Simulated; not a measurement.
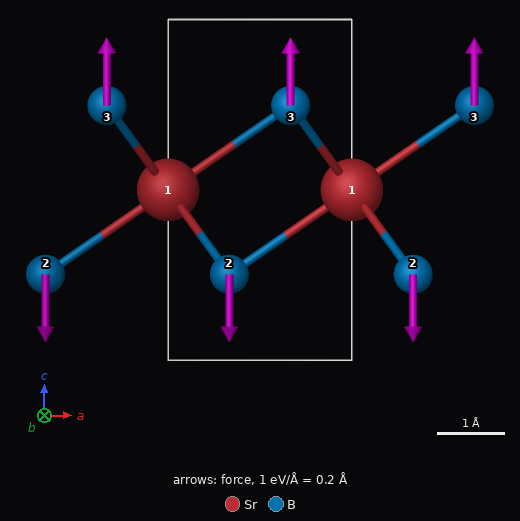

Starting geometry of crystalline SrB$_{2}$ (a generated structure, set up in P-3m1) (coarse preliminary run) with the computed forces as purple arrows. The picture is a ball-and-stick view of the cell of the calculation, seen along the b axis.

Computed with DFT PBE, scalar-relativistic, plane waves, PAW. Settings: plane-wave cutoff 420 eV; k-point mesh 6 × 6 × 4; occupations gaussian; smearing width 0.1 eV; no spin polarisation; cell and atoms relaxed; force threshold 0.04 eV/Å; at most 70 steps.

Question: Is this structure relaxed? If not, where do the atoms go?

Answer: It isn't relaxed: the largest force vector, on B atoms, is 5.14 eV/Å. The atoms end up moving mostly along the starting forces (cosine between the two patterns 1.00). The largest moves relative to the cell, 1.11 Å, are those of B2 and B3. B3 goes along +c. Sr stays in place. Cell: a = b 3.197 → 3.304 Å (+3.4 %), c 5.131 → 4.411 Å (−14.0 %). Volume −8.2 %. Near-neighbour distances that change, for instance: Sr1–B2 4.278 → 2.916 Å, B2–B3 3.178 → 1.908 Å, Sr1–B2 (another image) 2.242 → 2.916 Å, Sr1–Sr1 3.197 → 3.304 Å. New near contacts form: Sr1–B2 (4.28 → 2.92 Å), Sr1–B3 (4.28 → 2.92 Å). Bond angles that change, for instance: B2–Sr1–B2 91.0° → 69.0°, Sr1–B3–Sr1 91.0° → 69.0°, B2–Sr1–B3 89.0° → 111.0°. The space group (tolerance 0.01 Å) goes from P-3m1 (No. 164) to P6/mmm (No. 191). After 10 accepted moves (11 points after the start) the energy has fallen by 3647 meV per atom. The largest force component goes from 5.1 to 0.00034 eV/Å. The pressure goes from 42.21 to −0.18 GPa. At 1 point the geometry stayed and the basis and grid were re-selected for the new cell (energy shift of 0.1 meV per atom at most each time).

Cost: the PBE cell relaxation behind this (3 atoms in its input) took 9.5 s on one thread of Intel Xeon Platinum 8488C (Sapphire Rapids), with a peak memory of 0.36 GiB. Launch command: `dft run input.yaml --threads 1 --pin off --max-ram 2560MiB --backend cpu --events-out ev --progress --plain --runs-dir out`. The host was shared, and the program was a development build.
